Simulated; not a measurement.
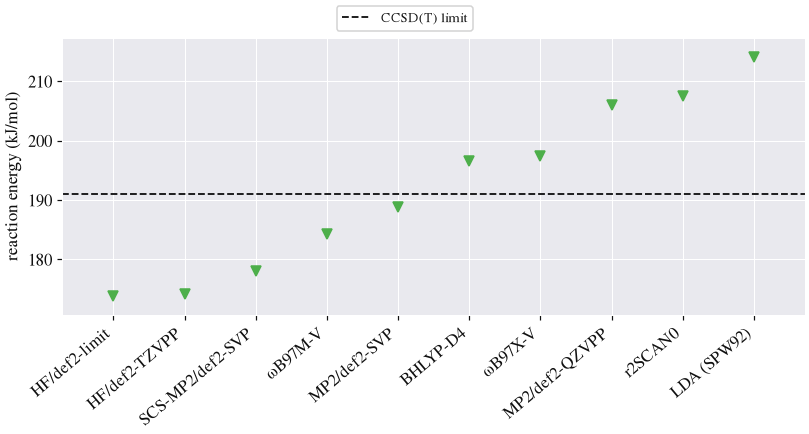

Electronic reaction energy of CH₆OSSi (O[SiH2]CS) → SiH₂O (O[SiH]) [singlet] + CH₄S (CS) (SMILES in brackets) at several levels (functionals in def2-TZVPP unless a basis is named), isolated molecules at PBE0-D4 triple-zeta geometries, minima by their frequencies, no zero-point or thermal terms. The line is frozen-core CCSD(T) at the basis limit (MP2 extrapolated from triple and quadruple zeta, plus CCSD(T) less MP2 in a smaller set). No dispersion term is added to r2SCAN0. The distance of SCS-MP2/def2-SVP, MP2/def2-SVP and MP2/def2-QZVPP to the limit includes basis error. The limit lies 6.6 kJ/mol from CCSD(T)/def2-TZVPP, so the line itself is uncertain by a part of that.

**Which level comes closest to the line (CCSD(T) limit), and which misses most?**

Closest MP2/def2-SVP (188.9 kJ/mol), against 191.1 kJ/mol; farthest LDA (SPW92) (214.1 kJ/mol).

**Give the values.**

```tsv
level	kJ/mol	less CCSD(T) limit
HF/def2-limit	173.9	−17.2
HF/def2-TZVPP	174.1	−16.9
SCS-MP2/def2-SVP	178.0	−13.0
ωB97M-V	184.2	−6.8
MP2/def2-SVP	188.9	−2.2
BHLYP-D4	196.6	5.5
ωB97X-V	197.3	6.3
MP2/def2-QZVPP	206.0	14.9
r2SCAN0	207.6	16.5
LDA (SPW92)	214.1	23.0
CCSD(T) limit	191.1	0.0
```

Known limits of this run: one conformer of each flexible molecule.
